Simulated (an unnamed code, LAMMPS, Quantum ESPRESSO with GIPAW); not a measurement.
# Ge8Ba3O19: from melt to NMR spectrum, part 2 of 3

LAMMPS, the unnamed code and Quantum ESPRESSO with GIPAW; PBE.

So far: Melt and quench; Relaxation by DFT.

### 2. Relaxation by DFT (continued)

Level of this step: DFT, PBE, plane waves, PAW, scalar-relativistic, relaxation; PAW set soft_1 (unnamed code).

Step by step (22 of 27):

```csv
step,energy less that of the first step (eV),largest force component (eV/Å),pressure (GPa),volume (Å³)
1,0.0000,2.4115,7.86,459.85
2,-2.0204,1.6315,4.57,463.82
3,-3.2353,0.9707,-0.18,466.82
5,-3.9697,1.0034,0.19,460.49
6,-4.1189,0.6672,-0.26,465.95
7,-4.2950,0.2837,0.02,464.11
8,-4.4087,0.3417,0.14,463.05
10,-4.4820,0.4216,-0.12,465.55
11,-4.5209,0.2813,-0.05,465.73
12,-4.5954,0.3727,0.12,467.99
13,-4.6427,0.2871,0.05,467.97
15,-4.6872,0.0886,-0.07,468.81
16,-4.6949,0.0673,0.04,468.84
17,-4.6987,0.1162,0.03,468.99
18,-4.7018,0.1504,0.05,468.67
20,-4.7094,0.0492,-0.03,468.87
21,-4.7095,0.0605,-0.03,468.73
22,-4.7104,0.0160,-0.01,468.73
23*,-4.8037,0.0154,0.21,468.73
25,-4.8090,0.0497,-0.03,471.05
26,-4.8109,0.0204,-0.01,470.55
27*,-4.8148,0.0205,-0.01,470.55
```

Relaxation steps marked * repeat the geometry before them on a plane-wave basis chosen anew for their cell, so energy and pressure can jump there. Other such steps can lie between the rows shown. Relaxation steps 14, 21, 24 were tried and not accepted.

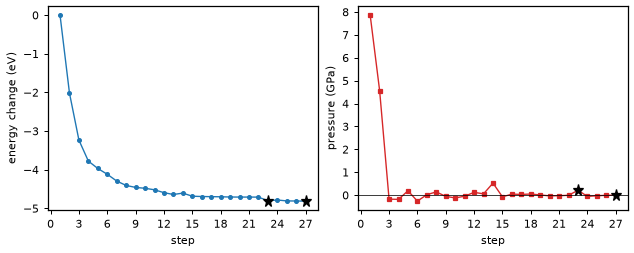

Energy and pressure along the relaxation. Stars mark steps on a basis chosen anew.

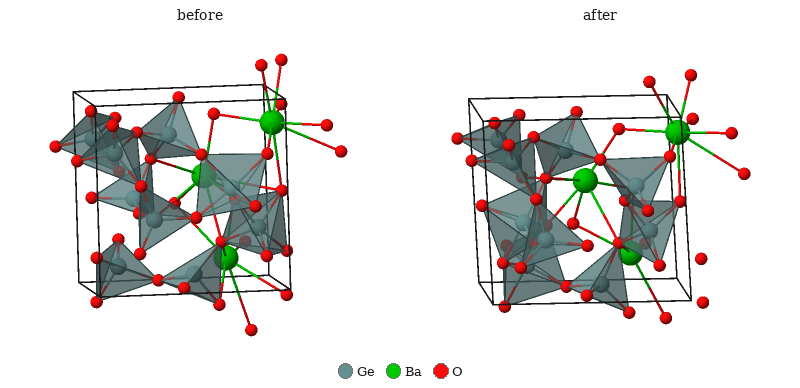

The structure before and after the relaxation, drawn at the same scale. Bonds to atoms that aren't drawn are left out.

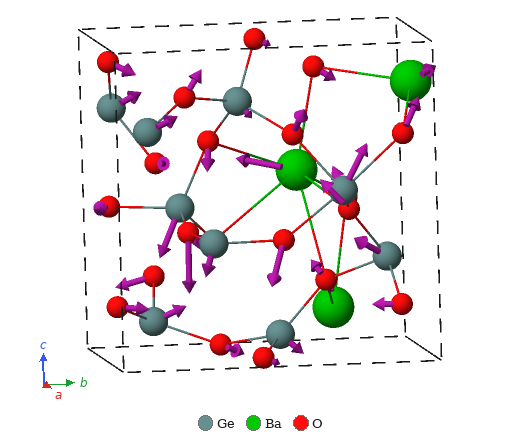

Displacements in the relaxation, exaggerated, measured against the changing cell; the longest in the cell stands for 0.88 Å. Some periodic images of atoms are drawn too.

```csv
cell as run,before,after,change
a (Å),7.719,7.901,+2.4 %
b (Å),7.719,8.082,+4.7 %
c (Å),7.719,7.421,-3.8 %
α (°),90.00,92.36,+2.6 %
β (°),90.00,94.22,+4.7 %
γ (°),90.00,94.64,+5.2 %
volume (Å³/atom),15.33,15.68,+2.3 %
```

The atoms that moved most (Å, as changes of fractional coordinates times the final cell):

```csv
atom,dx,dy,dz,length
O17,0.588,-0.256,-0.609,0.885
O25,-0.066,0.000,-0.866,0.868
Ba10,-0.483,-0.701,0.134,0.862
Ge1,0.063,-0.287,-0.632,0.697
Ge3,-0.032,0.326,0.592,0.677
Ge5,0.299,-0.442,0.264,0.595
O13,-0.223,0.243,0.454,0.561
O30,0.402,0.117,0.358,0.550
```

The relaxed structure:

```xyz
30
Lattice="7.8888 -0.3264 -0.2856 -0.3264 8.0741 -0.1653 -0.2856 -0.1653 7.4141" Properties=species:S:1:pos:R:3 pbc="T T T"
Ge    3.9154    1.4477    2.6613
Ge    1.8055    1.7614    0.7676
Ge    6.4633    5.7733    4.1877
Ge    5.3114    3.0720    5.6268
Ge    4.1831    6.5199    2.1611
Ge    3.1438    4.6047   -0.0094
Ge    7.4743    0.6960    5.4101
Ge    7.1991    1.9653    2.1899
Ba   -0.2306    6.2054    0.9365
Ba    1.6332    4.2546    4.0851
Ba    3.6452    7.8350    6.0548
O     2.4378    5.5895    6.1839
O     6.2376    7.2035    5.2944
O     6.2560    1.6933    6.2892
O    -0.0132    6.3902    3.5544
O    -0.1368    1.8904    4.1802
O     7.6684    3.5946    1.9338
O     3.1998    0.6485    1.0089
O     4.8548    5.4820    3.4837
O     1.8910    3.3369   -0.1497
O     4.4639    3.6662    7.0953
O     2.8514    5.4093    1.6127
O     3.9207   -0.2180    3.4139
O     2.5186    2.5293    2.4059
O     5.4964    1.6750    1.9118
O     0.2441    1.1395    1.4642
O     5.2361    6.7663    0.8278
O     1.1055    0.7043    6.5105
O     4.1716    2.3897    4.4572
O     6.5697    4.3408    5.3060
```

### 3. Electric field gradients

Quadrupolar couplings follow from the ground-state density, with its shape near the nuclei restored by PAW, so they come from a single point.

This step: DFT, PBE, plane waves, PAW, scalar-relativistic, field gradients; PAW set soft_1, on the relaxed atoms.

Contents of input.yaml:

```yaml
crystal:
  lattice:
    - [7.88884474, -0.32637633, -0.28562623]
    - [-0.32637633, 8.07409508, -0.16534272]
    - [-0.28562623, -0.16534272, 7.41411123]
  atoms:
    - { symbol: Ge, position: [0.51881401, 0.20812442, 0.38358361] }
    - { symbol: Ge, position: [0.24266759, 0.23038215, 0.11802476] }
[... 22 atom lines left out ...]
    - { symbol: O, position: [0.717291, 0.2423998, 0.29089776] }
    - { symbol: O, position: [0.04435209, 0.14707412, 0.2024735] }
    - { symbol: O, position: [0.70544989, 0.86978212, 0.15822939] }
    - { symbol: O, position: [0.17692405, 0.11255213, 0.88744737] }
    - { symbol: O, position: [0.56534506, 0.33172727, 0.63036039] }
    - { symbol: O, position: [0.88476718, 0.58900418, 0.76288919] }
  symmetry: { detect: false }
kpoints:
  mp_grid: { grid: [2, 2, 2] }
scf:
  occupations: { method: fixed }
hamiltonian:
  xc: pbe
  pseudopotentials: { kind: paw, frozen_core: stored, paw: { folder: soft_1 } }
output:
  forces: true
  stress: true
  efg: { quadrupole_moments_barn: { Ge: -0.196, Ba: 0.236, O: -0.02558 } }
  write_density: true
  write_potential: true
  elf: true
  volumetric_format: npy
```

On the command line:

```bash
$ dft run input.yaml --threads 4 --pin off --max-ram 14336MiB --backend cpu --events-out ev --progress --plain --runs-dir out
```

Numbers of over 12 decimals in the logs are rounded to 6 here.

The program printed:

```text
[... set-up, SCF cycles and energies left out ...]
--- PAW observables at the nuclei: V_zz in 10²¹ V/m², potentials from the cell's mean, atoms counted from 1 ---
  atom   1  Ge V_zz =    -9.752096   η = 0.8664   by run symmetry: not_imposed   C_q = +46.2177 MHz
            electrostatic potential = -4319.192527 V   contact ρ = none
  atom   2  Ge V_zz =    +4.282364   η = 0.5537   by run symmetry: not_imposed   C_q = -20.2952 MHz
            electrostatic potential = -4319.433679 V   contact ρ = none
  atom   3  Ge V_zz =   -10.629679   η = 0.1128   by run symmetry: not_imposed   C_q = +50.3768 MHz
            electrostatic potential = -4319.329436 V   contact ρ = none
  atom   4  Ge V_zz =    -4.431730   η = 0.6714   by run symmetry: not_imposed   C_q = +21.0031 MHz
            electrostatic potential = -4318.829669 V   contact ρ = none
  atom   5  Ge V_zz =    -8.804408   η = 0.4716   by run symmetry: not_imposed   C_q = +41.7264 MHz
            electrostatic potential = -4319.393337 V   contact ρ = none
  atom   6  Ge V_zz =    -6.225875   η = 0.4237   by run symmetry: not_imposed   C_q = +29.5060 MHz
            electrostatic potential = -4319.360668 V   contact ρ = none
  atom   7  Ge V_zz =    -6.690152   η = 0.8366   by run symmetry: not_imposed   C_q = +31.7064 MHz
            electrostatic potential = -4318.968309 V   contact ρ = none
  atom   8  Ge V_zz =    +8.819363   η = 0.8149   by run symmetry: not_imposed   C_q = -41.7972 MHz
            electrostatic potential = -4319.673528 V   contact ρ = none
  atom   9  Ba V_zz =    -7.204703   η = 0.8487   by run symmetry: not_imposed   C_q = -41.1133 MHz
            electrostatic potential = -9622.040344 V   contact ρ = none
  atom  10  Ba V_zz =   -20.058023   η = 0.8716   by run symmetry: not_imposed   C_q = -114.4602 MHz
            electrostatic potential = -9622.723371 V   contact ρ = none
  atom  11  Ba V_zz =   -11.586404   η = 0.5234   by run symmetry: not_imposed   C_q = -66.1173 MHz
            electrostatic potential = -9622.699211 V   contact ρ = none
  atom  12  O  V_zz =   +10.408066   η = 0.1059   by run symmetry: not_imposed   C_q = -6.4376 MHz
            electrostatic potential = -622.859853 V   contact ρ = none
  atom  13  O  V_zz =   +11.178151   η = 0.5844   by run symmetry: not_imposed   C_q = -6.9139 MHz
            electrostatic potential = -621.275686 V   contact ρ = none
  atom  14  O  V_zz =   +12.410678   η = 0.5129   by run symmetry: not_imposed   C_q = -7.6763 MHz
            electrostatic potential = -621.465291 V   contact ρ = none
  atom  15  O  V_zz =   +12.270242   η = 0.2778   by run symmetry: not_imposed   C_q = -7.5894 MHz
            electrostatic potential = -622.752563 V   contact ρ = none
  atom  16  O  V_zz =   +13.867436   η = 0.4303   by run symmetry: not_imposed   C_q = -8.5773 MHz
            electrostatic potential = -621.542326 V   contact ρ = none
  atom  17  O  V_zz =   +11.349931   η = 0.0539   by run symmetry: not_imposed   C_q = -7.0202 MHz
            electrostatic potential = -623.171008 V   contact ρ = none
  atom  18  O  V_zz =    +8.602799   η = 0.6677   by run symmetry: not_imposed   C_q = -5.3210 MHz
            electrostatic potential = -622.531381 V   contact ρ = none
  atom  19  O  V_zz =   +10.503391   η = 0.9453   by run symmetry: not_imposed   C_q = -6.4966 MHz
            electrostatic potential = -621.555048 V   contact ρ = none
  atom  20  O  V_zz =   +11.645817   η = 0.7082   by run symmetry: not_imposed   C_q = -7.2032 MHz
            electrostatic potential = -621.819890 V   contact ρ = none
  atom  21  O  V_zz =   +14.263262   η = 0.4482   by run symmetry: not_imposed   C_q = -8.8221 MHz
            electrostatic potential = -621.520058 V   contact ρ = none
  atom  22  O  V_zz =   +10.739417   η = 0.9942   by run symmetry: not_imposed   C_q = -6.6426 MHz
            electrostatic potential = -621.366914 V   contact ρ = none
  atom  23  O  V_zz =   +11.314519   η = 0.8427   by run symmetry: not_imposed   C_q = -6.9983 MHz
            electrostatic potential = -621.494060 V   contact ρ = none
  atom  24  O  V_zz =   +10.377645   η = 0.5373   by run symmetry: not_imposed   C_q = -6.4188 MHz
            electrostatic potential = -622.323159 V   contact ρ = none
  atom  25  O  V_zz =   +14.496166   η = 0.3422   by run symmetry: not_imposed   C_q = -8.9662 MHz
            electrostatic potential = -621.950761 V   contact ρ = none
  atom  26  O  V_zz =   -11.232056   η = 0.9123   by run symmetry: not_imposed   C_q = +6.9473 MHz
            electrostatic potential = -621.863315 V   contact ρ = none
  atom  27  O  V_zz =   +11.600013   η = 0.1866   by run symmetry: not_imposed   C_q = -7.1749 MHz
            electrostatic potential = -622.798826 V   contact ρ = none
  atom  28  O  V_zz =   +11.632707   η = 0.7843   by run symmetry: not_imposed   C_q = -7.1951 MHz
            electrostatic potential = -621.973828 V   contact ρ = none
  atom  29  O  V_zz =   +14.026667   η = 0.2618   by run symmetry: not_imposed   C_q = -8.6758 MHz
            electrostatic potential = -621.820721 V   contact ρ = none
  atom  30  O  V_zz =   +12.118150   η = 0.6012   by run symmetry: not_imposed   C_q = -7.4953 MHz
            electrostatic potential = -621.126902 V   contact ρ = none
--- Band table (eV; the first three rows and the last of 8) ---
[...]
```

The job ended after 17 s (4 threads of Arm Neoverse V2, shared host; peak memory 1.9 GiB; 66 s of CPU time).

The largest coupling is 114.5 MHz, on Ba10 (Ba[9]).

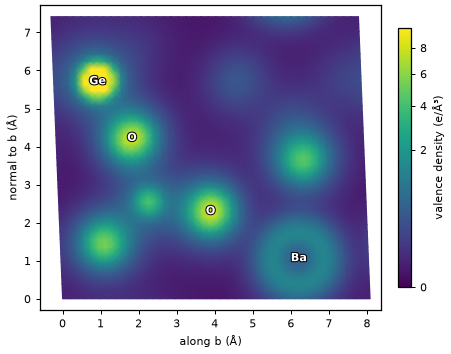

Valence density in the bc plane at fractional x = 0.004, with atoms of Ge and Ba and O within 0.2 Å of it. It is the smooth field of the valence electrons, not physical close to the nuclei. The colour scale is stretched toward low values.

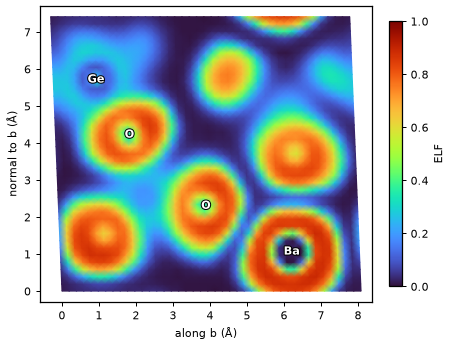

ELF in the bc plane at fractional x = 0.004, with atoms of Ge and Ba and O within 0.2 Å of it. It is the smooth field of the valence electrons, not physical close to the nuclei.

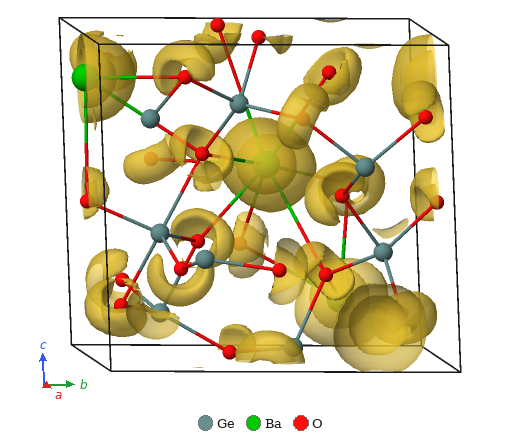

Surface of ELF = 0.82.

### 4. The SCF step for GIPAW

gipaw.x reads the ground state of pw.x, so the SCF is repeated there with files that carry the core reconstruction and a tight threshold. One k-point at (¼, ¼, ¼) stands for the zone, which converges faster than Γ at the same cost.

A patched development version of Quantum ESPRESSO. The PAW files were made with ld1.x from the pslibrary 1.0.0 recipes, with GIPAW reconstruction switched on.

Contents of scf.in:

```
&control
  calculation = 'scf'
  prefix = 'x'
  outdir = './tmp/'
  pseudo_dir = './'
/
&system
  ibrav = 0
  nat = 30
  ntyp = 3
  ecutwfc = 50
  ecutrho = 330
  nbnd = 128
  nosym = .true.
/
&electrons
  conv_thr = 1.0d-09
  mixing_beta = 0.7
  electron_maxstep = 100
/
ATOMIC_SPECIES
  Ge 72.630 Ge.pbe-dn-kjpaw_psl.1.0.0-gipaw.UPF
  Ba 137.327 Ba.pbe-spn-kjpaw_psl.1.0.0-gipaw.UPF
  O 15.999 O.pbe-n-kjpaw_psl.1.0.0-gipaw.UPF
CELL_PARAMETERS angstrom
  7.88884474 -0.32637633 -0.28562623
  -0.32637633 8.07409508 -0.16534272
  -0.28562623 -0.16534272 7.41411123
ATOMIC_POSITIONS crystal
  Ge 0.51881401 0.20812442 0.38358361
  Ge 0.24266759 0.23038215 0.11802476
  Ge 0.87313931 0.76293848 0.61548055
  Ge 0.71972052 0.42587436 0.79615644
  Ge 0.57695008 0.83763193 0.33239296
  Ge 0.42385487 0.58802005 0.02817184
  Ge 0.98121528 0.14164890 0.77066568
  Ge 0.93672344 0.28818617 0.33788071
  Ba 0.00791296 0.77182182 0.14383676
  Ba 0.25047923 0.54880522 0.57287448
  Ba 0.53496387 1.00962364 0.85978778
  O 0.37030513 0.72494500 0.86449999
  O 0.85749178 0.94256914 0.76814930
  O 0.83592987 0.26165973 0.88630962
  O 0.04965031 0.80366973 0.49924913
  O 0.01348048 0.24634012 0.56983632
  O 1.00365727 0.49212620 0.31047162
  O 0.41535166 0.10026354 0.15432024
  O 0.66355365 0.71625541 0.51141151
  O 0.25719923 0.42366768 -0.00082937
  O 0.62243733 0.49954914 0.99211719
  O 0.39903844 0.69117239 0.24830931
  O 0.51453038 0.00363866 0.48035688
  O 0.34558807 0.33430248 0.34526707
  O 0.71729100 0.24239980 0.29089776
  O 0.04435209 0.14707412 0.20247350
  O 0.70544989 0.86978212 0.15822939
  O 0.17692405 0.11255213 0.88744737
  O 0.56534506 0.33172727 0.63036039
  O 0.88476718 0.58900418 0.76288919
K_POINTS crystal
  1
  0.25 0.25 0.25 1
```

On the command line:

```bash
$ mpirun -np 4 pw.x -in scf.in > scf.out
```

The program printed:

```text
[...]
as large as its charge; the limit is 4.5
     Functions over the limit replaced by smooth ones with the moment of the charge, as mend_augmentation asks: 4
     This moves results (see INPUT_PW). Waves and levels in the save fit builds from 8.0dev_s219 on

     bravais-lattice index     =            0
     lattice parameter (alat)  =      14.9303  a.u.
     unit-cell volume          =    3175.4217 (a.u.)^3
     number of atoms/cell      =           30
     number of atomic types    =            3
     number of electrons       =       256.00
     number of Kohn-Sham states=          128
     kinetic-energy cutoff     =      50.0000  Ry
     charge density cutoff     =     330.0000  Ry
     scf convergence threshold =      1.0E-09
     mixing beta               =       0.7000
     number of iterations used =            8  plain     mixing
     Exchange-correlation= SLA-PW-PBX-PBC
                           (   1   4   3   4   0   0   0)
[...]
Ge               14.00    72.63000     Ge( 1.00)
     Ba               10.00   137.32700     Ba( 1.00)
     O                 6.00    15.99900     O ( 1.00)

     No symmetry found
[...]
number of k points=     1
[...]
Dense  grid:   321441 G-vectors     FFT dimensions: (  90,  90,  81)

     Smooth grid:   151673 G-vectors     FFT dimensions: (  72,  72,  64)

     Check: negative core charge=   -0.000003

     Initial potential from superposition of free atoms

     starting charge     255.9429, renormalised to     256.0000
     Starting wfcs are  163 randomized atomic wfcs

     Self-consistent Calculation

     iteration #  1     ecut=    50.00 Ry     beta= 0.70
     Davidson diagonalization with overlap
     ethr =  1.00E-02,  avg # of iterations =  1.0

     total energy              =   -4619.84320062 Ry
     estimated scf accuracy    <       9.81113218 Ry

     iteration #  2     ecut=    50.00 Ry     beta= 0.70
     Davidson diagonalization with overlap
     ethr =  3.83E-03,  avg # of iterations =  6.0

     total energy              =   -4623.87788638 Ry
     estimated scf accuracy    <      12.94192490 Ry

     iteration #  3     ecut=    50.00 Ry     beta= 0.70
     Davidson diagonalization with overlap
     ethr =  3.83E-03,  avg # of iterations =  5.0

     total energy              =   -4623.43783034 Ry
     estimated scf accuracy    <       2.86187882 Ry

     iteration #  4     ecut=    50.00 Ry     beta= 0.70
     Davidson diagonalization with overlap
     ethr =  1.12E-03,  avg # of iterations =  5.0

     total energy              =   -4626.08637813 Ry
     estimated scf accuracy    <       2.42134377 Ry

     iteration #  5     ecut=    50.00 Ry     beta= 0.70
     Davidson diagonalization with overlap
     ethr =  9.46E-04,  avg # of iterations =  1.0

     total energy              =   -4625.38827334 Ry
     estimated scf accuracy    <       1.47132656 Ry

     iteration #  6     ecut=    50.00 Ry     beta= 0.70
     Davidson diagonalization with overlap
     ethr =  5.75E-04,  avg # of iterations =  6.0

     total energy              =   -4625.78151697 Ry
     estimated scf accuracy    <       0.30254454 Ry

[...]
total energy              =   -4625.88997832 Ry
[...]
iteration # 30     ecut=    50.00 Ry     beta= 0.70
     Davidson diagonalization with overlap
     ethr =  7.37E-13,  avg # of iterations =  5.0

     total energy              =   -4625.88997832 Ry
     estimated scf accuracy    <          2.7E-09 Ry

     iteration # 31     ecut=    50.00 Ry     beta= 0.70
     Davidson diagonalization with overlap
     ethr =  7.37E-13,  avg # of iterations =  5.0

     total energy              =   -4625.88997832 Ry
     estimated scf accuracy    <          1.0E-09 Ry

     iteration # 32     ecut=    50.00 Ry     beta= 0.70
     Davidson diagonalization with overlap
     ethr =  3.95E-13,  avg # of iterations =  5.0

     End of self-consistent calculation
     [one-electron energies left out]

!    total energy              =   -4625.88997832 Ry
     total all-electron energy =    -85258.913079 Ry
     estimated scf accuracy    <          3.7E-11 Ry

     The total energy is the sum of the following terms:
     one-electron contribution =   -1776.06307842 Ry
     hartree contribution      =    1057.57869723 Ry
     xc contribution           =    -517.82624561 Ry
     ewald contribution        =   -1148.30448031 Ry
     one-center paw contrib.   =   -2241.27487121 Ry

     convergence has been achieved in  32 iterations
[...]
JOB DONE.
```

(Continued in part 3 of 3.)

[Banner, clock, file and message-heading lines were taken out of the pw.x and gipaw.x logs.]

[Logs are printed without paths, hosts, clocks, repeated set-up lines and the standing remarks that a program may print on its own settings, such as how far it seeks lower states.]

[Hosts, paths, dates, database ids (printed as entryN), source tags and the programs' standing remarks are cut or masked in the printed files.]

[Where a shifted k mesh is named, it is that of the shielding runs; field gradients and relaxations by the unnamed code can have run on the unshifted mesh.]

[This study's Quantum ESPRESSO runs used a patched development version (8.0dev).]
